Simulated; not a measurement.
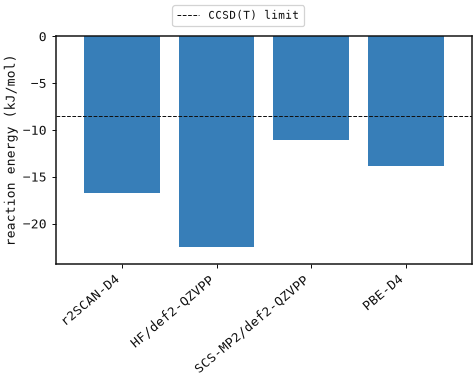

Electronic reaction energy of C₂H₇FGaN (C[NH][GaH][CH2]F) + CH₇NSi (NC[SiH3]) → C₂H₈FNSi (FCNC[SiH3]) + CH₆GaN (C[NH][GaH2]) (SMILES in brackets) at several levels (functionals in def2-TZVPP unless a basis is named), isolated molecules at PBE0-D4 triple-zeta geometries, minima by their frequencies, no zero-point or thermal terms. The line is frozen-core CCSD(T) at the basis limit (MP2 extrapolated from triple and quadruple zeta, plus CCSD(T) less MP2 in a smaller set). The distance of SCS-MP2/def2-QZVPP to the limit includes basis error. The limit lies 4.3 kJ/mol from CCSD(T)/def2-TZVPP, so the line itself is uncertain by a part of that.

What range do the values span, the line included?

From −22.5 kJ/mol (HF/def2-QZVPP) to −8.5 kJ/mol (CCSD(T) limit).

Give the values.

```csv
level,kJ/mol,less CCSD(T) limit
r2SCAN-D4,−16.7,−8.2
HF/def2-QZVPP,−22.5,−14.0
SCS-MP2/def2-QZVPP,−11.1,−2.6
PBE-D4,−13.9,−5.3
CCSD(T) limit,−8.5,0.0
```

Caveats: no scalar relativity up to krypton; outer-core shells are correlated without core-valence functions, which makes the correlated values less sure; one conformer of each flexible molecule.
